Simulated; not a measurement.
# TiO2, 48 atoms: molecular dynamics on a GPU

Wanted: a short trajectory of TiO2 in a cell of 48 atoms; the run's time is noted too.

All numbers below are computed with a development build (DFT, PBE, PAW, task md).

## 1. The system as given

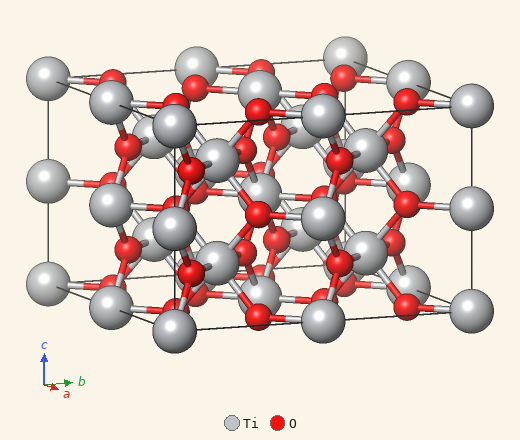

The cell, seen slightly off an axis (titanium light grey, oxygen red).

It holds 16 Ti, 32 O; a = 9.188 Å, b = 9.188 Å, c = 5.918 Å, α = 90.00°, β = 90.00°, γ = 90.00°; 10.41 Å³ an atom; space group P4_2/mnm.

## 2. Running it

The input, input.yaml:

```yaml
crystal:
  lattice:
    - [9.188, 0, 0]
    - [0, 9.188, 0]
    - [0, 0, 5.918]
  atoms:
    - { symbol: Ti, position: [0.0, 0.0, 0.0] }
    - { symbol: Ti, position: [0.25, 0.25, 0.25] }
    - { symbol: O, position: [0.1525, 0.1525, 0.0] }
    - { symbol: O, position: [0.3475, 0.3475, 0.0] }
    - { symbol: O, position: [0.4025, 0.0975, 0.25] }
    - { symbol: O, position: [0.0975, 0.4025, 0.25] }
    - { symbol: Ti, position: [0.0, 0.0, 0.5] }
    - { symbol: Ti, position: [0.25, 0.25, 0.75] }
    - { symbol: O, position: [0.1525, 0.1525, 0.5] }
    - { symbol: O, position: [0.3475, 0.3475, 0.5] }
    - { symbol: O, position: [0.4025, 0.0975, 0.75] }
    - { symbol: O, position: [0.0975, 0.4025, 0.75] }
    - { symbol: Ti, position: [0.0, 0.5, 0.0] }
    - { symbol: Ti, position: [0.25, 0.75, 0.25] }
    - { symbol: O, position: [0.1525, 0.6525, 0.0] }
    - { symbol: O, position: [0.3475, 0.8475, 0.0] }
    - { symbol: O, position: [0.4025, 0.5975, 0.25] }
    - { symbol: O, position: [0.0975, 0.9025, 0.25] }
    - { symbol: Ti, position: [0.0, 0.5, 0.5] }
    - { symbol: Ti, position: [0.25, 0.75, 0.75] }
    - { symbol: O, position: [0.1525, 0.6525, 0.5] }
    - { symbol: O, position: [0.3475, 0.8475, 0.5] }
    - { symbol: O, position: [0.4025, 0.5975, 0.75] }
    - { symbol: O, position: [0.0975, 0.9025, 0.75] }
    - { symbol: Ti, position: [0.5, 0.0, 0.0] }
    - { symbol: Ti, position: [0.75, 0.25, 0.25] }
    - { symbol: O, position: [0.6525, 0.1525, 0.0] }
    - { symbol: O, position: [0.8475, 0.3475, 0.0] }
    - { symbol: O, position: [0.9025, 0.0975, 0.25] }
    - { symbol: O, position: [0.5975, 0.4025, 0.25] }
    - { symbol: Ti, position: [0.5, 0.0, 0.5] }
    - { symbol: Ti, position: [0.75, 0.25, 0.75] }
    - { symbol: O, position: [0.6525, 0.1525, 0.5] }
    - { symbol: O, position: [0.8475, 0.3475, 0.5] }
    - { symbol: O, position: [0.9025, 0.0975, 0.75] }
    - { symbol: O, position: [0.5975, 0.4025, 0.75] }
    - { symbol: Ti, position: [0.5, 0.5, 0.0] }
    - { symbol: Ti, position: [0.75, 0.75, 0.25] }
    - { symbol: O, position: [0.6525, 0.6525, 0.0] }
    - { symbol: O, position: [0.8475, 0.8475, 0.0] }
    - { symbol: O, position: [0.9025, 0.5975, 0.25] }
    - { symbol: O, position: [0.5975, 0.9025, 0.25] }
    - { symbol: Ti, position: [0.5, 0.5, 0.5] }
    - { symbol: Ti, position: [0.75, 0.75, 0.75] }
    - { symbol: O, position: [0.6525, 0.6525, 0.5] }
    - { symbol: O, position: [0.8475, 0.8475, 0.5] }
    - { symbol: O, position: [0.9025, 0.5975, 0.75] }
    - { symbol: O, position: [0.5975, 0.9025, 0.75] }
kpoints:
  mp_grid: { grid: [1, 1, 1] }
hamiltonian:
  xc: pbe
  pseudopotentials: { kind: paw, source: jth }
magnetization:
  spin_polarized: false
scf:
  occupations: { method: fixed }
output:
  forces: true
  stress: false
md:
  ensemble: nvt_langevin
  temperature: 600
  timestep: 1.5
  n_steps: 12
  seed: 7
  initial_velocities: maxwell_boltzmann
basis:
  ecutwfc: "550 eV"
```

On the command line:

```bash
$ dft run input.yaml --threads 11 --backend cuda --events-out ev
```

The file ev holds the program's event stream: a line an event, wall_s in seconds from launch. This is an excerpt: events on set-up of hardware, phases and memory, routine notices, empty fields, the tables of k points, levels and occupations and some bookkeeping fields are left out, and numbers are rounded. Long arrays show their count and first entries.

ev:

```text
{"event":"deck_notice","wall_s":0.021,"data":{"kind":"symmetry_auto_disabled","severity":"warning","detail":"md: disabling space-group detection — thermal motion breaks the input geometry's symmetry, so the full k-mesh is solved, and no spatial operation symmetrises the density"}}
[... left out: 3 deck_notice ...]
{"event":"step_started","wall_s":0.021,"data":{"kind":"md"}}
{"event":"scf_started","wall_s":0.256,"data":{"index":0,"role":"production"}}
{"event":"setup","wall_s":0.286,"data":{"n_atoms":48,"n_el":384.0,"n_k":1,"n_k_mesh":1,"folded_by_time_reversal":false,"n_antiunitary_ops":0,"initial_density":"atomic_superposition","n_pw_gamma":14659,"n_alloc":1,"k_batch":1,"species":[{"symbol":"Ti","nonlocal_form":{"tabulated_projectors":{"radial_projectors":[{"l":0,"count":2},{"l":1,"count":2},{"l":2,"count":2}]}}},{"symbol":"O","nonlocal_form":{"tabulated_projectors":{"radial_projectors":[{"l":0,"count":2},{"l":1,"count":2}]}}}],"paw_one_centre_angular_grids":[{"symbol":"Ti","lebedev_points":590},{"symbol":"O","lebedev_points":302}],"projector_cells":{"n_cells":1,"n_pools":1,"resident_cells":1,"residency":"resident"},"max_iter":100,"dr2_threshold_ev":4.8e-08,"energy_gate_ev":0.0001,"density_gate_e_per_ang3":0.0001,"memory":{"phase":"scf loop","residency_gib":1.490198,"carriers":[{"label":"plane [...]
{"event":"scf_iter","wall_s":0.663,"data":{"iter":1,"output_side_evaluated":false,"harris_foulkes_ev":-58232.232668,"e_count_term_ev":0.0,"delta":0.142566,"dr2_ev":115.394742,"dr2_onsite_ev":20.990058,"dr2_onsite_gated":true,"dr2_pauli_tau_gated":false,"ethr_ev":0.03002,"mixer_reset":false,"diag":{"n_sweeps_mean":2.0,"n_hpsi":1401,"n_hpsi_hi":1401,"max_res_ev":1.326104,"ethr_eff_ev":0.03002,"notcnv":0,"deferred":0,"dependent":0,"truncated":0,"double_width_solves":0,"n_k_pools":1,"n_density_pools":1,"spin_down_copied":false},"msr1":{"sigma":0.5,"beta_p":1.0},"discarded_pass":{"ethr_ev":0.1,"density_residual_energy_ev":115.279284}}}
{"event":"scf_iter","wall_s":0.842,"data":{"iter":2,"output_side_evaluated":false,"harris_foulkes_ev":-58211.711721,"e_count_term_ev":0.0,"abs_delta_harris_foulkes_plus_count_term_ev":20.520947,"delta":0.08273,"dr2_ev":18.992277,"dr2_onsite_ev":2.653196,"dr2_onsite_gated":true,"dr2_pauli_tau_gated":false,"band_drift_ev":2.433568,"ethr_ev":0.03002,"mixer_reset":false,"diag":{"n_sweeps_mean":4.0,"n_hpsi":647,"n_hpsi_hi":647,"max_res_ev":1.00598,"ethr_eff_ev":0.03002,"notcnv":0,"deferred":0,"dependent":0,"truncated":0,"double_width_solves":0,"n_k_pools":1,"n_density_pools":1,"spin_down_copied":false},"realised_step":{"norm":65444.167623,"residual_ratio":0.398383},"msr1":{"solve":{"alpha":3.882514,"effective_rank":1.0,"pred_reduction":0.658363,"tr_active":false,"ritz":{"n_memories":1,"values":[{"re":3.28091,"im":0.0,"residual":1.404923,"roundoff_amplif [...]
{"event":"scf_iter","wall_s":0.974,"data":{"iter":3,"output_side_evaluated":false,"harris_foulkes_ev":-58208.891506,"e_count_term_ev":0.0,"abs_delta_harris_foulkes_plus_count_term_ev":2.820215,"delta":0.02945,"dr2_ev":3.855772,"dr2_onsite_ev":1.849709,"dr2_onsite_gated":true,"dr2_pauli_tau_gated":false,"band_drift_ev":0.836948,"ethr_ev":0.004946,"mixer_reset":false,"diag":{"n_sweeps_mean":3.0,"n_hpsi":588,"n_hpsi_hi":588,"max_res_ev":0.463931,"ethr_eff_ev":0.004946,"notcnv":0,"deferred":0,"dependent":0,"truncated":0,"double_width_solves":0,"n_k_pools":1,"n_density_pools":1,"spin_down_copied":false},"realised_step":{"norm":21128.546948,"residual_ratio":0.513408},"period2_ratio":0.315036,"msr1":{"solve":{"alpha":4.194527,"effective_rank":0.999999,"pred_reduction":0.309303,"tr_active":false,"ritz":{"n_memories":2,"values":[{"re":0.924024,"im":0.0,"res [...]
[... 20 lines left out ...]
[... left out: 9 density_extrapolation, 9 scf_started, 9 setup, 70 scf_iter, 9 scf_done, 8 md_step ...]
{"event":"md_step","wall_s":25.015,"data":{"step":11,"time_fs":16.5,"lagrangian_ev":-58207.076161,"lagrangian_sigma0_ev":-58207.076161,"e_kin_ev":2.09879,"temperature_k":338.270155,"n_scf":7,"n_hpsi":6239,"n_hpsi_bands":0,"positions_ang":[[0.04168,0.002538,-0.02715],[2.289483,2.241578,1.506441],[1.430238,1.370881,-0.0465],[3.303087,3.120379,0.008774],[3.723178,0.976304,1.376575],[0.892622,3.65684,1.540443],[-0.04878,0.03756,3.05037],[2.227895,2.412611,4.380703],[1.429526,1.3273,2.987501],[3.106625,3.309197,2.883646],[3.716868,0.949148,4.491571],[0.761766,3.622906,4.42724],[0.03506,4.52858,0.007489],[2.249964,6.924832,1.515433],[1.427484,5.859791,-0.05026],[3.240821,7.825157,0.01151],[3.6914,5.551612,1.518275],[0.963304,8.160519,1.537042],[0.06866,4.670158,2.937034],[2.323687,6.827821,4.429427],[1.415393,6.000261,2.938634],[3.159478,7.815702,3.06473 [...]
{"event":"density_extrapolation","wall_s":25.037,"data":{"scheme":"transplant","delta_rho_rms_e_ang3":0.05753,"sad_shift_rms_e_ang3":0.0253,"n_densities":4,"n_orbital_sets":3}}
{"event":"scf_started","wall_s":25.038,"data":{"index":12,"role":"production"}}
[... left out: 1 setup, 10 scf_iter ...]
{"event":"scf_done","wall_s":27.520,"data":{"n_iterations":10,"n_hpsi":8356,"n_hpsi_bands":0,"free_energy_ev":-58206.981563,"lagrangian_ev":-58206.981563,"components":{"e_band":-3065.69959,"e_kinetic":9985.96078,"e_local":-26843.022018,"e_nonlocal":3667.799119,"e_hartree":9100.620119,"e_xc":-4009.756578,"e_vxc":-4951.569776,"e_exx":0.0,"e_hubbard":0.0,"e_vhub":0.0,"e_paw":-21344.264183,"e_vpaw":-3126.124691,"e_augmentation_tail":0.01814,"e_vtau":0.0,"e_constraint_dc":0.0,"e_ewald":-28764.336942,"e_disp":0.0,"e_smearing":0.0,"e_veff_alias":2.91e-11,"e_penalty":0.0},"n_electrons":384.0,"fermi_energy_ev":9.460331,"magnetization_mub":0.0,"absolute_magnetization_mub":0.0,"n_hpsi_outside_levels":64,"missing_band_search":"none_missing","greatest_one_centre_occupation":{"electrons":0.996063,"limit":2.0,"site":24,"element":"Ti","l":0},"post_processed":false [...]
{"event":"md_step","wall_s":27.524,"data":{"step":12,"time_fs":18.0,"lagrangian_ev":-58206.981563,"lagrangian_sigma0_ev":-58206.981563,"e_kin_ev":2.084821,"temperature_k":336.018672,"n_scf":10,"n_hpsi":8356,"n_hpsi_bands":0,"positions_ang":[[0.0482,0.002289,-0.02897],[2.292128,2.234041,1.507372],[1.42604,1.372224,-0.05084],[3.306456,3.120649,0.004566],[3.724568,0.978282,1.376123],[0.889441,3.650011,1.540066],[-0.05213,0.0408,3.056226],[2.224065,2.422439,4.379547],[1.442541,1.326664,2.989592],[3.101028,3.313183,2.884308],[3.721377,0.957206,4.483718],[0.76142,3.606203,4.438065],[0.03513,4.524569,0.006897],[2.244024,6.927684,1.516686],[1.429767,5.850536,-0.05323],[3.240466,7.827417,0.009156],[3.695933,5.550318,1.52128],[0.964979,8.150095,1.536792],[0.07415,4.679825,2.934818],[2.322806,6.827203,4.430858],[1.416645,6.000032,2.94478],[3.15975,7.815769,3. [...]
{"event":"nscf","wall_s":27.561,"data":{"n_k":1,"n_bands":240,"n_guard_bands":0,"n_alloc":1,"k_batch":1}}
{"event":"finished","wall_s":27.858,"data":{"n_pw":14659,"n_kpoints":1,"n_symmetry_ops":1,"n_electrons":384.0,"fermi_energy_ev":9.460331,"magnetization_mub":0.0,"absolute_magnetization_mub":0.0,"n_hpsi_outside_levels":64,"missing_band_search":"none_missing","greatest_one_centre_occupation":{"electrons":0.996063,"limit":2.0,"site":24,"element":"Ti","l":0},"n_iterations":10,"n_hpsi":9478,"n_hpsi_bands":1122,"eigensolver":"davidson","preconditioner":"Resta","mixing_algorithm":"MSR1","scf_correction_max_component_ev_ang":0.0004143,"dielectric_reading":{"verdict":"not_negative","readings":[{"re":1.083594,"abs_im":0.0,"n_memories":5},{"re":1.025713,"abs_im":0.0,"n_memories":6},{"re":1.017998,"abs_im":0.0,"n_memories":7},{"re":1.01622,"abs_im":0.0,"n_memories":7}],"read_at":"this_close"},"following":{"outcome":"not_followed","why":"no_negative_reading"}," [...]
{"event":"device_alloc_peak","wall_s":27.882,"data":{"alloc_peak_gib":[1.961114]}}
{"event":"step_finished","wall_s":27.882,"data":{"kind":"md"}}
```

Run time: 29 s. Hardware: 1 × NVIDIA GB300 Max-Q with 11 threads of Arm Neoverse V2 (Grace), shared host; peak host memory 1.5 GiB. Peak allocation on the GPU: 2 GiB.

## 3. Derived from the events

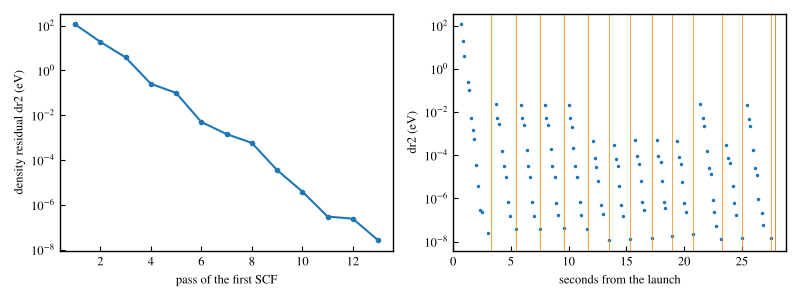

Density residual in the first SCF (left) and of all passes against time (right; orange lines mark finished steps).

Time by stage:

```tsv
stage	seconds	share (%)
start-up	0.26	1
first SCF	2.7	10
all after it	25	89
```

Steps of the run:

```tsv
time (fs)	T (K)	potential (meV/atom)	SCF passes
0.0	588	0.0	13
1.5	559	0.4	9
3.0	560	1.9	9
4.5	542	4.5	9
6.0	513	8.1	9
7.5	475	12.3	7
9.0	434	16.9	7
10.5	399	21.3	7
12.0	379	25.4	7
13.5	364	28.9	7
15.0	342	32.0	10
16.5	338	34.6	7
18.0	336	36.6	10
```

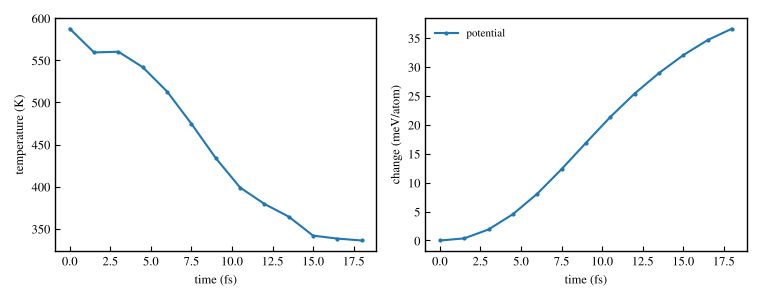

Temperature and energies against time.

## 4. Outcome

| quantity | value |
| --- | --- |
| time per pass of the first SCF | 0.21 s |
| free energy | -58206.9816 eV (-1212.6454 eV/atom) |
| electrons solved for | 384 |
| SCF passes in all | 111 |
| largest force | 2.098 eV/Å |
| steps | 12 of 1.50 fs |
| temperature, first and last | 588, 336 K |
| time a step (median) | 2 s |
| wall time | 29 s (1 × NVIDIA GB300 Max-Q with 11 threads of Arm Neoverse V2 (Grace), shared host) |

**Reading.** Of the time up to the last event, 89 % went to the work after the first SCF. At 2 s a step, one picosecond costs about 22 min on this hardware. 18 fs are too few for averages. With sampling this coarse (it equals a supercell 6 Å thick at its thinnest) the numbers aren't converged for the crystal.
